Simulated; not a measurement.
## Geometry relaxation, with input and output: Pd$_{3}$C$_{2}$S$_{4}$ (part 1 of 3)

Pd$_{3}$C$_{2}$S$_{4}$ (C2/m, 9 atoms in the cell), computed with DFT with PBE, PAW plane waves, no spin polarisation.

The structure is a generated one, with these elements put on the sites of a known structure type; it need not be a known phase. It belongs to a series of runs on one base structure; here: semilocal partner.

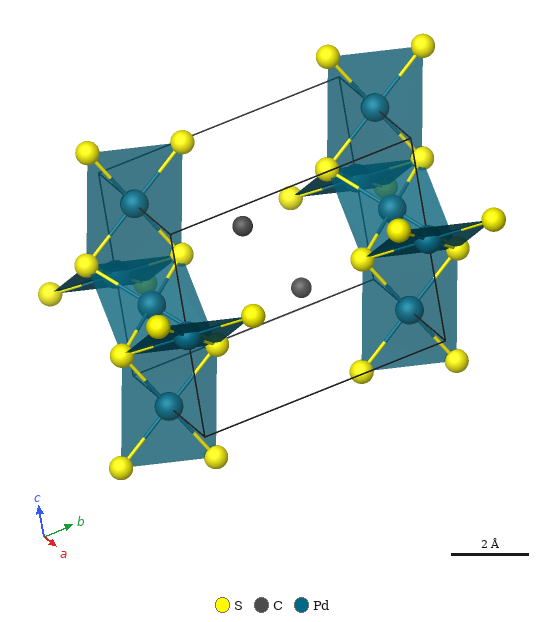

The input geometry (polyhedral view of the cell of the calculation, seen slightly off an axis; polyhedra are completed across the faces of the cell).

Input:
```yaml
crystal:
  lattice:
    - [2.770555, 0.0, 4.68849]
    - [2.771659, -6.192615, 0.0]
    - [2.772763, 0.0, -4.68849]
  atoms:
    - { symbol: S, position: [0.557, 0.214, 0.22] }
    - { symbol: S, position: [0.229, 0.214, 0.566] }
    - { symbol: S, position: [0.443, 0.786, 0.78] }
    - { symbol: S, position: [0.771, 0.786, 0.434] }
    - { symbol: C, position: [0.163, 0.674, 0.163] }
    - { symbol: C, position: [0.837, 0.326, 0.837] }
    - { symbol: Pd, position: [0.5, 0.0, 0.5] }
    - { symbol: Pd, position: [0.0, 0.0, 0.5] }
    - { symbol: Pd, position: [0.5, 0.0, 0.0] }
  symmetry: { tolerance: 0.0003 }
kpoints:
  mp_grid: { grid: [4, 4, 4], shift: [0, 0, 0] }
magnetization:
  spin_polarized: false
scf:
  occupations: { method: gaussian, width: 0.0246 }
  lower_state_search: "off"
hamiltonian:
  pseudopotentials: { kind: paw }
  xc: pbe
basis:
  ecutwfc: 420
  fft_grid_basis: typed
relax:
  max_steps: 80
  cell: { p_target: 20.0 }
  f_tol: 0.03
output:
  forces: true
  stress: true
  eigenvalues: true
  bader: false
  populations: true
  elf: true
  write_potential: true
  volumetric_format: npy
  dos:
    e_range: [-12, 8]
    de: 0.05
    projected: { site_lists: { C: [C], Pd: [Pd], S: [S] } }
  write_density: true
checkpoint:
  read: saved_state
```

Launch command:
```bash
dft run input.yaml --threads 2 --pin off --max-ram 2560MiB --backend cpu --events-out ev --progress --plain --runs-dir out
```

The program's output:
```
Warning: checkpoint.read: basis.xc_grid differs: saved 1, current 2 (points along each axis for each point of the dense box; where the key is left out runs that use forces, runs that use the stress, dielectric runs by a finite field, finite-displacement phonons, runs of phonons.displacement_patterns under a GGA or a meta-GGA, phonons by method: dfpt, dielectric runs by the response, runs on support functions, runs on PAW files under a meta-GGA or a hybrid on one, runs at kind: all_electron or under a hybrid on a GGA, runs under a text's formulas of a gradient, and runs on PAW files that evaluate rPW86 or Becke's exchange or LYP's correlation can take a finer level, which can go by the root key accuracy; a number is taken as typed: the saved number, typed, holds this deck to the state's level, where the deck is accepted there); the SCF iterates at this deck's level from the saved density; a trajectory continued from that state goes on on another energy surface; basis.xc_grid: 1, typed and accepted, keeps it on the saved one
Engine: dft, aarch64-unknown-linux-gnu
Pseudopotentials: kind: paw
Pseudopotential: S, paw, valence charge 6, recommended cutoff 420 eV (normal), S.paw
Pseudopotential: C, paw, valence charge 4, recommended cutoff 420 eV (normal), C.paw
Pseudopotential: Pd, paw, valence charge 18, recommended cutoff 420 eV (normal), Pd.paw
Functional definition: PBE
  parameter kappa = 0.804
  parameter beta = 0.06672455060314922
  exchange = pbe_x(kappa = kappa, mu = beta*pi^2/3)
  correlation = pbe_c(beta = beta)
Crystal: 9 atoms, lattice volume = 160.945 Å³
Basis set: ecut = 420 eV, 3127 PW (Γ), exchange–correlation on 80×96×80 points (8 copies of the dense FFT grid, shifted against one another)
Bands: 52, of which v1, the nominal top of the filled ones, is band 43 counted from 1 (42 counted from 0)
Symmetry: 4 space group operations
Space group: C2/m (ITA 12), of the structure as read, at distance tolerance 1.6e-3 Å
k-points: 24 of 64
Non-local potential: S, projectors of the file, l = 0: 2, l = 1: 2, l = 2: 2
Non-local potential: C, projectors of the file, l = 0: 2, l = 1: 2, l = 2: 1
Non-local potential: Pd, projectors of the file, l = 0: 2, l = 1: 2, l = 2: 2, l = 3: 1
PAW form: soft (Blöchl's): semilocal exchange-correlation on the pseudo side does not see the compensation charge
PAW one-centre angular grid: S, 110 points (default); XC on 64 Gauss nodes
PAW one-centre angular grid: C, 110 points (default); XC on 64 Gauss nodes
PAW one-centre angular grid: Pd, 590 points (default); XC on 64 Gauss nodes
Initial density: read from a saved state, or passed on in memory by an earlier SCF of this step, an earlier step, the calling program or the single point that the run made first
Initial wavefunctions: pseudopotential atomic-orbital guess
Functional: x = pbe(κ = 0.804, μ = 0.2195149727645171), c = pbe(β = 0.06672455060314922)
iter 1 solved again at ethr=1.23e-4 eV; its pass at ethr=3.10e-3 eV (dr2=1.06e-1 eV) is discarded
SCF iter   1: F=—  HF=-25006.383866 eV  |F-HF|=—  |Δ(HF+E_count)|=         —  Δρ=4.91e-3  dr2=9.12e-2  ethr=1.23e-4  ⟨swp⟩=1.4  Hψ=6553  notcnv=0
preconditioner: auto → LDOS  [insulator: Δε(μ)=0.034 eV  Ē_g=7.781 eV  σ=0.025 eV  W_gap=0.67  n_scr=40 (ndim 8)  ℏωp=23.0 eV  f_vac=0.043  D(μ)=5.47/eV (n_scr^D=40)  ε∞_Penn≈9.8  β→1.0]
SCF iter   2: F=—  HF=-25006.395699 eV  |F-HF|=—  |Δ(HF+E_count)|=   1.18e-2  Δρ=4.68e-3  dr2=9.41e-2  ethr=1.06e-4  ⟨swp⟩=2.0  Hψ=1457  notcnv=0
SCF iter   3: F=—  HF=-25006.391268 eV  |F-HF|=—  |Δ(HF+E_count)|=   4.43e-3  Δρ=6.41e-4  dr2=1.50e-3  ethr=1.06e-4  ⟨swp⟩=1.0  Hψ=1248  notcnv=0
SCF iter   4: F=—  HF=-25006.391283 eV  |F-HF|=—  |Δ(HF+E_count)|=   1.48e-5  Δρ=1.56e-4  dr2=5.01e-5  ethr=1.75e-6  ⟨swp⟩=1.2  Hψ=1256  notcnv=0
SCF iter   5: F=—  HF=-25006.391415 eV  |F-HF|=—  |Δ(HF+E_count)|=   1.32e-4  Δρ=5.45e-5  dr2=3.90e-6  ethr=5.83e-8  ⟨swp⟩=2.0  Hψ=1649  notcnv=0
SCF iter   6: F=—  HF=-25006.391415 eV  |F-HF|=—  |Δ(HF+E_count)|=   1.68e-7  Δρ=2.21e-5  dr2=1.00e-6  ethr=4.53e-9  ⟨swp⟩=2.2  Hψ=1894  notcnv=0
SCF iter   7: F=—  HF=-25006.391415 eV  |F-HF|=—  |Δ(HF+E_count)|=   1.43e-7  Δρ=6.97e-6  dr2=1.37e-7  ethr=1.17e-9  ⟨swp⟩=3.0  Hψ=2194  notcnv=0
SCF iter   8: F=-25006.391415 eV  HF=-25006.391415 eV  |F-HF|=1.02e-8  |Δ(HF+E_count)|=   5.88e-9  Δρ=2.56e-6  dr2=1.36e-8  ethr=1.16e-10  ⟨swp⟩=8.1  Hψ=7563  notcnv=0
SCF 1 converged in 8 iterations: F = -25006.391415 eV  dr2 = 1.36e-8
  greatest PAW one-centre occupation: 1.000 electrons in one spin orbital (limit 2), on the Pd atom at site 8 (counted from 0), in its partial waves of l = 0
relax step   1: F+E_penalty+E_count = -25006.39141481 eV  Δ(F+E_penalty+E_count) = +0.000e0 eV  max|allowed force component| = 1.177e1 eV/Å  Δτ_max = 0.0000 Å  P = +47.240 GPa  Ω = 160.945 Å³  (8 SCF iters, dr2 threshold 1.00e-7 eV, accepted)
Crystal: 9 atoms, lattice volume = 163.621 Å³
Basis set: ecut = 420 eV, 3199 PW (Γ), exchange–correlation on 80×96×80 points (8 copies of the dense FFT grid, shifted against one another)
Initial density: handed on by an earlier stage of this run
Initial wavefunctions: those handed on with the density
iter 1 solved again at ethr=9.11e-4 eV; its pass at ethr=3.10e-3 eV (dr2=7.84e-1 eV) is discarded
SCF iter   1: F=—  HF=-25013.204428 eV  |F-HF|=—  |Δ(HF+E_count)|=         —  Δρ=1.68e-2  dr2=7.96e-1  ethr=9.11e-4  ⟨swp⟩=1.0  Hψ=5624  notcnv=0
preconditioner: auto → LDOS  [metal: Δε(μ)=0.015 eV  Ē_g=7.005 eV  σ=0.025 eV  W_gap=0.34  n_scr=40 (ndim 8)  ℏωp=22.9 eV  f_vac=0.014  D(μ)=8.49/eV (n_scr^D=84)  β→1.0]
SCF iter   2: F=—  HF=-25013.088174 eV  |F-HF|=—  |Δ(HF+E_count)|=   1.16e-1  Δρ=1.16e-2  dr2=2.01e-1  ethr=9.11e-4  ⟨swp⟩=2.3  Hψ=2215  notcnv=0
SCF iter   3: F=—  HF=-25013.076140 eV  |F-HF|=—  |Δ(HF+E_count)|=   1.20e-2  Δρ=4.45e-3  dr2=4.35e-2  ethr=2.34e-4  ⟨swp⟩=2.9  Hψ=2521  notcnv=0  defer=42
SCF iter   4: F=—  HF=-25013.072221 eV  |F-HF|=—  |Δ(HF+E_count)|=   3.92e-3  Δρ=9.90e-4  dr2=3.36e-3  ethr=5.05e-5  ⟨swp⟩=2.2  Hψ=1522  notcnv=0  defer=42
SCF iter   5: F=—  HF=-25013.071769 eV  |F-HF|=—  |Δ(HF+E_count)|=   4.52e-4  Δρ=4.08e-4  dr2=3.64e-4  ethr=3.91e-6  ⟨swp⟩=2.0  Hψ=1693  notcnv=0  defer=42
SCF iter   6: F=—  HF=-25013.071850 eV  |F-HF|=—  |Δ(HF+E_count)|=   8.14e-5  Δρ=1.49e-4  dr2=5.08e-5  ethr=4.23e-7  ⟨swp⟩=2.7  Hψ=1905  notcnv=0  defer=42
SCF iter   7: F=—  HF=-25013.071845 eV  |F-HF|=—  |Δ(HF+E_count)|=   5.77e-6  Δρ=7.37e-5  dr2=9.95e-6  ethr=5.90e-8  ⟨swp⟩=2.0  Hψ=1834  notcnv=0  defer=42
SCF iter   8: F=—  HF=-25013.071844 eV  |F-HF|=—  |Δ(HF+E_count)|=   3.47e-7  Δρ=3.35e-5  dr2=2.92e-6  ethr=1.16e-8  ⟨swp⟩=2.2  Hψ=1897  notcnv=0  defer=42
SCF iter   9: F=-25013.071844 eV  HF=-25013.071844 eV  |F-HF|=5.99e-7  |Δ(HF+E_count)|=   1.25e-7  Δρ=1.81e-5  dr2=7.12e-7  ethr=1.05e-9  ⟨swp⟩=13.3  Hψ=8456  notcnv=0
SCF 2 converged in 9 iterations: F = -25013.071844 eV  dr2 = 7.12e-7
[... from here on the iterations of each SCF are left out, up to the last one ...]
relax step   2: F+E_penalty+E_count = -25013.07184352 eV  Δ(F+E_penalty+E_count) = -6.680e0 eV  max|allowed force component| = 4.611e0 eV/Å  Δτ_max = 0.1946 Å  P = +17.831 GPa  Ω = 163.621 Å³  energy of the carried Pulay correction = -1.681e-3 eV  (9 SCF iters, dr2 threshold 9.00e-7 eV, accepted)
Crystal: 9 atoms, lattice volume = 146.808 Å³
Basis set: ecut = 420 eV, 2853 PW (Γ), exchange–correlation on 80×96×80 points (8 copies of the dense FFT grid, shifted against one another)
preconditioner: auto → Kerker (q_TF=auto, 2.496 Å⁻¹)  [metal: Δε(μ)=0.027 eV  Ē_g=6.936 eV  σ=0.025 eV  W_gap=0.49  n_scr=36 (ndim 8)  ℏωp=24.1 eV  f_vac=0.004  D(μ)=5.11/eV (n_scr^D=36)]
preconditioner: auto → Resta (q_TF=auto, 2.496 Å⁻¹)  ε∞=13.0  [insulator: Δε(μ)=0.074 eV  Ē_g=6.956 eV  σ=0.025 eV  W_gap=0.68  n_scr=36 (ndim 8)  ℏωp=24.1 eV  f_vac=0.005  D(μ)=4.79/eV (n_scr^D=32)  ε∞_Penn≈13.0]
SCF 3 converged in 8 iterations: F = -25014.288341 eV  dr2 = 7.30e-8
relax step   3: F+E_penalty+E_count = -25014.28834071 eV  Δ(F+E_penalty+E_count) = -1.216e0 eV  max|allowed force component| = 2.801e0 eV/Å  Δτ_max = 0.1944 Å  P = +15.996 GPa  Ω = 146.808 Å³  energy of the carried Pulay correction = +9.366e-3 eV  (8 SCF iters, dr2 threshold 9.00e-7 eV, accepted)
Crystal: 9 atoms, lattice volume = 134.062 Å³
Basis set: ecut = 420 eV, 2609 PW (Γ), exchange–correlation on 80×96×80 points (8 copies of the dense FFT grid, shifted against one another)
preconditioner: auto → Kerker (q_TF=auto, 2.534 Å⁻¹)  [metal: Δε(μ)=0.022 eV  Ē_g=7.259 eV  σ=0.025 eV  W_gap=0.45  n_scr=36 (ndim 8)  ℏωp=25.3 eV  f_vac=0.007  D(μ)=7.23/eV (n_scr^D=78)]
SCF 4 converged in 8 iterations: F = -25015.226627 eV  dr2 = 3.17e-7
relax step   4: F+E_penalty+E_count = -25015.22662661 eV  Δ(F+E_penalty+E_count) = -9.383e-1 eV  max|allowed force component| = 2.292e0 eV/Å  Δτ_max = 0.1955 Å  P = +18.169 GPa  Ω = 134.062 Å³  energy of the carried Pulay correction = +1.858e-2 eV  (8 SCF iters, dr2 threshold 9.00e-7 eV, accepted)
Crystal: 9 atoms, lattice volume = 128.215 Å³
Basis set: ecut = 420 eV, 2493 PW (Γ), exchange–correlation on 80×96×80 points (8 copies of the dense FFT grid, shifted against one another)
preconditioner: auto → LDOS  [metal: Δε(μ)=0.020 eV  Ē_g=7.768 eV  σ=0.025 eV  W_gap=0.40  n_scr=36 (ndim 8)  ℏωp=25.8 eV  f_vac=0.011  D(μ)=5.11/eV (n_scr^D=44)  β→1.0]
SCF 5 converged in 9 iterations: F = -25016.805882 eV  dr2 = 1.42e-7
relax step   5: F+E_penalty+E_count = -25016.80588202 eV  Δ(F+E_penalty+E_count) = -1.579e0 eV  max|allowed force component| = 3.062e0 eV/Å  Δτ_max = 0.1988 Å  P = +19.538 GPa  Ω = 128.215 Å³  energy of the carried Pulay correction = +2.309e-2 eV  (9 SCF iters, dr2 threshold 9.00e-7 eV, accepted)
Crystal: 9 atoms, lattice volume = 123.604 Å³
Basis set: ecut = 420 eV, 2411 PW (Γ), exchange–correlation on 80×96×80 points (8 copies of the dense FFT grid, shifted against one another)
preconditioner: auto → LDOS  [metal: Δε(μ)=0.002 eV  Ē_g=8.449 eV  σ=0.025 eV  W_gap=0.05  n_scr=36 (ndim 8)  ℏωp=26.3 eV  f_vac=0.016  D(μ)=13.31/eV (n_scr^D=186)  β→1.0]
SCF 6 converged in 11 iterations: F = -25018.181535 eV  dr2 = 3.55e-7
relax step   6: F+E_penalty+E_count = -25018.18153511 eV  Δ(F+E_penalty+E_count) = -1.376e0 eV  max|allowed force component| = 2.193e0 eV/Å  Δτ_max = 0.1964 Å  P = +23.831 GPa  Ω = 123.604 Å³  energy of the carried Pulay correction = +2.677e-2 eV  (11 SCF iters, dr2 threshold 9.00e-7 eV, accepted)
Crystal: 9 atoms, lattice volume = 123.158 Å³
Basis set: ecut = 420 eV, 2407 PW (Γ), exchange–correlation on 80×96×80 points (8 copies of the dense FFT grid, shifted against one another)
preconditioner: auto → LDOS  [metal: Δε(μ)=0.005 eV  Ē_g=8.954 eV  σ=0.025 eV  W_gap=0.11  n_scr=36 (ndim 8)  ℏωp=26.3 eV  f_vac=0.021  D(μ)=11.28/eV (n_scr^D=136)  β→1.0]
SCF 7 converged in 9 iterations: F = -25018.904606 eV  dr2 = 6.57e-7
relax step   7: F+E_penalty+E_count = -25018.90460622 eV  Δ(F+E_penalty+E_count) = -7.231e-1 eV  max|allowed force component| = 3.757e-1 eV/Å  Δτ_max = 0.1951 Å  P = +28.443 GPa  Ω = 123.158 Å³  energy of the carried Pulay correction = +2.713e-2 eV  (9 SCF iters, dr2 threshold 9.00e-7 eV, accepted)
Crystal: 9 atoms, lattice volume = 137.497 Å³
Basis set: ecut = 420 eV, 2663 PW (Γ), exchange–correlation on 80×96×80 points (8 copies of the dense FFT grid, shifted against one another)
preconditioner: auto → LDOS  [insulator: Δε(μ)=0.031 eV  Ē_g=8.648 eV  σ=0.025 eV  W_gap=0.63  n_scr=36 (ndim 8)  ℏωp=24.9 eV  f_vac=0.029  D(μ)=3.67/eV (n_scr^D=24)  ε∞_Penn≈9.3  β→1.0]
SCF 8 converged in 8 iterations: F = -25020.528519 eV  dr2 = 1.98e-7
relax step   8: F+E_penalty+E_count = -25020.52851869 eV  Δ(F+E_penalty+E_count) = -1.624e0 eV  max|allowed force component| = 1.061e0 eV/Å  Δτ_max = 0.0981 Å  P = +15.966 GPa  Ω = 137.497 Å³  energy of the carried Pulay correction = +1.602e-2 eV  (8 SCF iters, dr2 threshold 9.00e-7 eV, rejected (line search))
Crystal: 9 atoms, lattice volume = 128.925 Å³
Basis set: ecut = 420 eV, 2491 PW (Γ), exchange–correlation on 80×96×80 points (8 copies of the dense FFT grid, shifted against one another)
preconditioner: auto → LDOS  [metal: Δε(μ)=0.019 eV  Ē_g=8.789 eV  σ=0.025 eV  W_gap=0.42  n_scr=36 (ndim 8)  ℏωp=25.8 eV  f_vac=0.029  D(μ)=4.86/eV (n_scr^D=36)  β→1.0]
SCF 9 converged in 13 iterations: F = -25019.786674 eV  dr2 = 1.22e-11
relax step   9: F+E_penalty+E_count = -25019.78667410 eV  Δ(F+E_penalty+E_count) = -8.821e-1 eV  max|allowed force component| = 2.139e-1 eV/Å  Δτ_max = 0.0958 Å  P = +21.163 GPa  Ω = 128.925 Å³  energy of the carried Pulay correction = +2.253e-2 eV  (13 SCF iters, accepted)
Crystal: 9 atoms, lattice volume = 130.475 Å³
Basis set: ecut = 420 eV, 2541 PW (Γ), exchange–correlation on 80×96×80 points (8 copies of the dense FFT grid, shifted against one another)
preconditioner: auto → LDOS  [insulator: Δε(μ)=0.045 eV  Ē_g=8.765 eV  σ=0.025 eV  W_gap=0.68  n_scr=36 (ndim 8)  ℏωp=25.6 eV  f_vac=0.028  D(μ)=4.96/eV (n_scr^D=40)  ε∞_Penn≈9.5  β→1.0]
SCF 10 converged in 7 iterations: F = -25019.999175 eV  dr2 = 1.25e-7
relax step  10: F+E_penalty+E_count = -25019.99917453 eV  Δ(F+E_penalty+E_count) = -2.125e-1 eV  max|allowed force component| = 2.149e-1 eV/Å  Δτ_max = 0.0292 Å  P = +20.796 GPa  Ω = 130.475 Å³  energy of the carried Pulay correction = +2.132e-2 eV  (7 SCF iters, dr2 threshold 9.00e-7 eV, accepted)
Crystal: 9 atoms, lattice volume = 130.916 Å³
Basis set: ecut = 420 eV, 2557 PW (Γ), exchange–correlation on 80×96×80 points (8 copies of the dense FFT grid, shifted against one another)
preconditioner: auto → LDOS  [insulator: Δε(μ)=0.049 eV  Ē_g=8.743 eV  σ=0.025 eV  W_gap=0.84  n_scr=36 (ndim 8)  ℏωp=25.6 eV  f_vac=0.029  D(μ)=1.40/eV (n_scr^D=2)  ε∞_Penn≈9.5  β→1.0]
SCF 11 converged in 6 iterations: F = -25020.059727 eV  dr2 = 2.20e-7
relax step  11: F+E_penalty+E_count = -25020.05972651 eV  Δ(F+E_penalty+E_count) = -6.055e-2 eV  max|allowed force component| = 1.906e-2 eV/Å  Δτ_max = 0.0108 Å  P = +19.782 GPa  Ω = 130.916 Å³  energy of the carried Pulay correction = +2.098e-2 eV  (6 SCF iters, dr2 threshold 9.00e-7 eV, accepted)
Crystal: 9 atoms, lattice volume = 130.832 Å³
preconditioner: auto → LDOS  [insulator: Δε(μ)=0.049 eV  Ē_g=8.742 eV  σ=0.025 eV  W_gap=0.57  n_scr=36 (ndim 8)  ℏωp=25.6 eV  f_vac=0.029  D(μ)=4.27/eV (n_scr^D=28)  ε∞_Penn≈9.6  β→1.0]
SCF 12 converged in 5 iterations: F = -25020.049824 eV  dr2 = 2.51e-7
relax step  12: F+E_penalty+E_count = -25020.04982395 eV  Δ(F+E_penalty+E_count) = +9.903e-3 eV  max|allowed force component| = 2.725e-2 eV/Å  Δτ_max = 0.0024 Å  P = +20.022 GPa  Ω = 130.832 Å³  energy of the carried Pulay correction = +2.105e-2 eV  (5 SCF iters, dr2 threshold 3.96e-7 eV, accepted)
Crystal: 9 atoms, lattice volume = 130.794 Å³
preconditioner: auto → LDOS  [insulator: Δε(μ)=0.045 eV  Ē_g=8.744 eV  σ=0.025 eV  W_gap=0.51  n_scr=36 (ndim 8)  ℏωp=25.6 eV  f_vac=0.029  D(μ)=4.18/eV (n_scr^D=28)  ε∞_Penn≈9.5  β→1.0]
SCF 13 converged in 6 iterations: F = -25020.045212 eV  dr2 = 6.17e-9
```

Run time: the run behind this (9 atoms in its input) took 11 min on 2 threads (processor not recorded). The program was a development build.
